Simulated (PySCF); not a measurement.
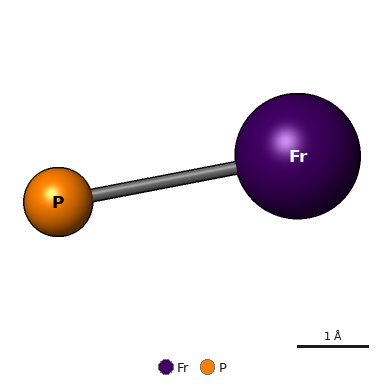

A diatomic species, drawn at its HF/cc-pVTZ-DK/X2C (UHF) bond length. The species is neutral and a spin triplet. Singly occupied orbitals: π↑↑. Program: PySCF 2.14.0; spin-free X2C-1e, Gaussian nucleus.

Give the equilibrium distance, the harmonic wavenumber and the dissociation energy to ground-configuration atoms with BLYP/cc-pVTZ-DK/X2C (UKS); CCSD(T)/cc-pVTZ-DK/X2C (UHF); CCSD/cc-pVTZ-DK/X2C (UHF); HF/cc-pVTZ-DK/X2C (UHF); LDA/cc-pVTZ-DK/X2C (UKS); MP2/cc-pVTZ-DK/X2C (UHF); PBE0/cc-pVTZ-DK/X2C (UKS); SCS-MP2/cc-pVTZ-DK/X2C (UHF).

The species is FrP.

```tsv
level	r_e (Å)	ω_e (cm⁻¹)	D_e (eV)
BLYP/cc-pVTZ-DK/X2C (UKS)	3.420	143	1.32
CCSD(T)/cc-pVTZ-DK/X2C (UHF)	3.354	155	1.00
CCSD/cc-pVTZ-DK/X2C (UHF)	3.356	156	0.94
HF/cc-pVTZ-DK/X2C (UHF)	3.458	153	0.22
LDA/cc-pVTZ-DK/X2C (UKS)	3.282	162	1.60
MP2/cc-pVTZ-DK/X2C (UHF)	3.338	158	0.88
PBE0/cc-pVTZ-DK/X2C (UKS)	3.335	160	1.29
SCS-MP2/cc-pVTZ-DK/X2C (UHF)	3.360	155	0.96
```
